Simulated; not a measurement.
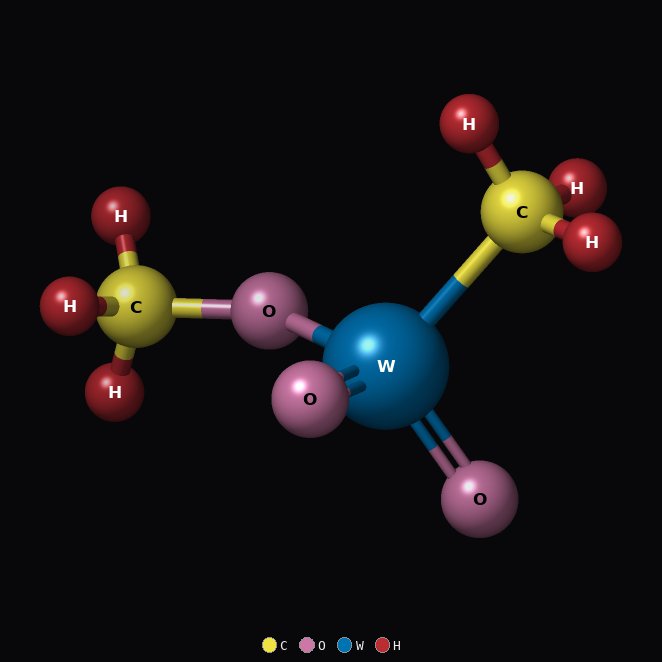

Starting geometry of the run.

The calculation was set up as follows.

```yaml
crystal:
  periodic: [false, false, false]
  atoms:
    - {symbol: C, position_ang: [-0.648703, -0.711836, 2.181751]}
    - {symbol: O, position_ang: [0.073254, -0.307688, 1.046003]}
    - {symbol: W, position_ang: [0.155817, 0.898784, -0.361834]}
    - {symbol: C, position_ang: [0.648275, -0.148882, -2.129711]}
    - {symbol: O, position_ang: [1.382429, 2.070596, -0.166336]}
    - {symbol: O, position_ang: [-1.328521, 1.675721, -0.682335]}
    - {symbol: H, position_ang: [-1.709896, -0.473667, 2.074364]}
    - {symbol: H, position_ang: [-0.531785, -1.790875, 2.301294]}
    - {symbol: H, position_ang: [-0.250505, -0.211600, 3.067589]}
    - {symbol: H, position_ang: [0.713017, 0.540888, -2.974110]}
    - {symbol: H, position_ang: [-0.119076, -0.896989, -2.347496]}
    - {symbol: H, position_ang: [1.615695, -0.644444, -2.009179]}
basis:
  gaussian: {orbitals: def2-SVP}
hamiltonian: {xc: {name: BLYP}, dispersion: d3bj}
md: {timestep: 0.5 fs, n_steps: 20, ensemble: nvt_langevin, temperature: 500, initial_velocities: maxwell_boltzmann, friction: 0.01, seed: 856}
```

It was started with:

```sh
dft run in.yaml --threads 4 --pin off --events-out ev --progress --plain --max-ram 11315MiB
```

Output (its end):

```
mean field -10133.95018991 eV, -372.4158004412 hartree, gradient 2.6e-5 eV, S^2 0.000000; 1 other end points of the search recorded, 0 dependent functions left out
the calculation of the forces begins
reference -10133.95061999 eV, -372.4158162462 hartree; 28, 28 occupied and 104, 104 virtual orbitals, 1400 factors
md step    20: t =    10.00 fs  T =   338.7 K  F+E_penalty+E_count = -10134.51313858 eV  E_kin = 0.525333 eV  (37 SCF iters, 9 dispersion substeps)
Total energy: -10134.51356866 eV, -372.4365042282 hartree
Atom 0 at    -0.753062    -0.720153     2.188648 Å, force     2.396823    -0.306116     0.080277 eV/Å
Atom 1 at     0.030088    -0.268090     1.089937 Å, force    -0.092817    -0.824206     0.086091 eV/Å
Atom 2 at     0.170786     0.888371    -0.346699 Å, force    -3.070381     2.624770    -0.979184 eV/Å
Atom 3 at     0.636624    -0.125477    -2.110298 Å, force     0.622586    -0.774678     0.798161 eV/Å
Atom 4 at     1.458030     2.048967    -0.229992 Å, force     0.067937     0.138467     0.151811 eV/Å
Atom 5 at    -1.416671     1.696493    -0.673074 Å, force     2.589776    -1.173504     0.486009 eV/Å
Atom 6 at    -1.745463    -0.358048     2.189701 Å, force    -1.756448     0.608567    -0.196829 eV/Å
Atom 7 at    -0.684960    -1.808835     2.225845 Å, force    -0.301671    -0.601074    -0.129374 eV/Å
Atom 8 at    -0.192204    -0.363996     3.049397 Å, force    -0.095479     0.246264     0.971407 eV/Å
Atom 9 at     0.672236     0.469819    -2.997764 Å, force    -0.276059     0.878238    -1.069722 eV/Å
Atom 10 at    -0.044871    -0.976244    -2.224669 Å, force    -0.153491    -0.394364    -0.204692 eV/Å
Atom 11 at     1.684376    -0.451655    -1.954133 Å, force     0.069223    -0.422364     0.006045 eV/Å
Dipole moment:    -0.038875    -0.896577     0.338127 e Å
```

Self-consistency was reached.

The run behind this (12 atoms in its input) took 16 s of wall time on 4 threads of AMD EPYC 9R45. The host was shared, so the time is rough. The program was a development build.
